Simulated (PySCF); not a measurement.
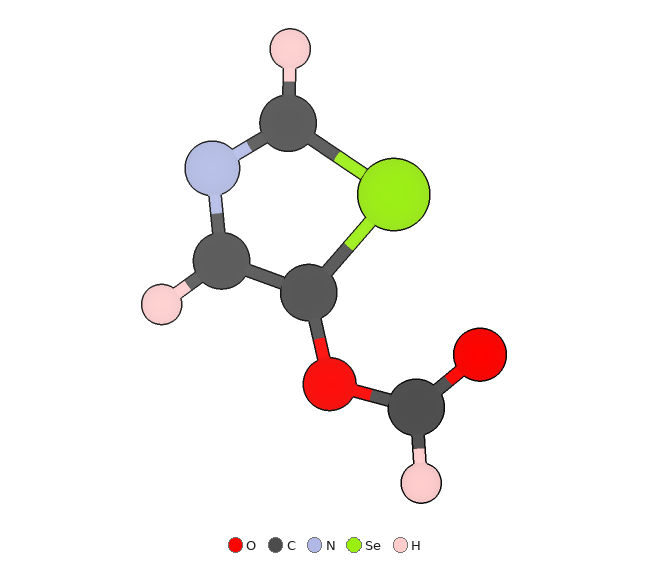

Computed geometry: GFN2-xTB optimisation. No frequency run is at hand to confirm it as a minimum. Level of theory: PBE0/def2-SVPD, gas phase (PySCF 2.14.0). Excitations: vertical, linear response.

Computed properties:

The species is C₄H₃NO₂Se (`O=COc1cnc[se]1`).
- dipole moment: 1.60 D
- HOMO energy (Kohn–Sham orbital): −7.11 eV
- LUMO energy (Kohn–Sham orbital): −1.39 eV
- HOMO–LUMO gap: 5.71 eV
- mean static polarisability: 82.9 bohr³
- lowest vertical singlet excitation: 4.82 eV
- its oscillator strength: 0.000
- brightest of the 6 lowest singlets: 4.99 eV
- its oscillator strength: 0.14

The geometry is semi-empirical. Around Se such bond lengths and angles can be off by a tenth of an ångström or more and by several degrees, and values that hang on the shape move with them.

The TDDFT PBE0/def2-SVPD run behind this (11 atoms in its input) needed 57 s (wall time) on one thread of Arm Neoverse N1, with a peak memory of 0.85 GiB. The host was shared with other jobs.
